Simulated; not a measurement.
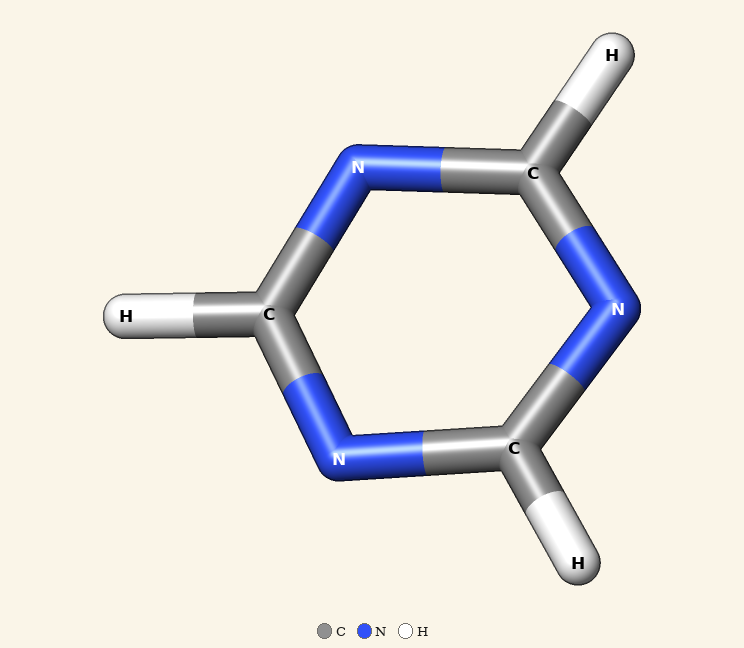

The picture shows the input geometry.

Input:

```yaml
crystal:
  periodic: [false, false, false]
  atoms:
    - {symbol: C, position_ang: [0.984725, 0.343354, -0.751697]}
    - {symbol: N, position_ang: [0.577858, -0.916790, -0.827924]}
    - {symbol: C, position_ang: [-0.440021, -1.207550, -0.028738]}
    - {symbol: N, position_ang: [-1.044660, -0.364247, 0.797437]}
    - {symbol: C, position_ang: [-0.544719, 0.864202, 0.780415]}
    - {symbol: N, position_ang: [0.466796, 1.281045, 0.030480]}
    - {symbol: H, position_ang: [1.817413, 0.633682, -1.387311]}
    - {symbol: H, position_ang: [-0.812081, -2.228651, -0.053025]}
    - {symbol: H, position_ang: [-1.005299, 1.594954, 1.440364]}
basis:
  gaussian: {orbitals: def2-SVP}
hamiltonian: {xc: {name: revPBE}, dispersion: d3bj}
md: {timestep: 1 fs, n_steps: 20, ensemble: nvt_nose_hoover, temperature: 500, initial_velocities: maxwell_boltzmann, seed: 171}
```

Command:

```sh
dft run in.yaml --threads 4 --pin off --events-out ev --progress --plain --max-ram 10444MiB
```

Result (its end):

```
mean field -7621.23771282 eV, -280.0753200857 hartree, gradient 1.5e-5 eV, S^2 0.000000; 1 other end points of the search recorded, 0 dependent functions left out
the calculation of the forces begins
reference -7621.23774975 eV, -280.0753214429 hartree; 21, 21 occupied and 78, 78 virtual orbitals, 1164 factors
md step    20: t =    20.00 fs  T =   214.6 K  F+E_penalty+E_count = -7621.80410215 eV  E_kin = 0.194201 eV  conserved = -7621.61342739 eV  (50 SCF iters, 3 dispersion substeps)
Total energy: -7621.80413908 eV, -280.0961358669 hartree
Atom 0 at     1.003983     0.352408    -0.800687 Å, force    -1.611589    -0.884076     1.536863 eV/Å
Atom 1 at     0.636003    -0.968096    -0.828486 Å, force    -0.781413     1.026948     0.703333 eV/Å
Atom 2 at    -0.451404    -1.227686    -0.046702 Å, force     0.737573     2.792590     0.338022 eV/Å
Atom 3 at    -1.091527    -0.354106     0.802148 Å, force     0.890694    -0.422970    -0.653672 eV/Å
Atom 4 at    -0.546375     0.897499     0.851554 Å, force     0.888608    -2.428139    -2.056459 eV/Å
Atom 5 at     0.450095     1.316914     0.024065 Å, force     0.566860    -0.528624    -0.477021 eV/Å
Atom 6 at     1.819385     0.507794    -1.503813 Å, force     0.436045     1.099138    -0.132203 eV/Å
Atom 7 at    -0.834948    -2.200413    -0.130505 Å, force    -0.908211    -1.994786     0.045750 eV/Å
Atom 8 at    -0.983142     1.501485     1.615972 Å, force    -0.218569     1.339919     0.695388 eV/Å
Dipole moment:     0.004407    -0.006007     0.001141 e Å
```

Self-consistency was reached.

The run behind this (9 atoms in its input) took 10 s of wall time on 4 threads of Intel Xeon 6975P-C. The host was shared, so the time is rough. The program was a development build.
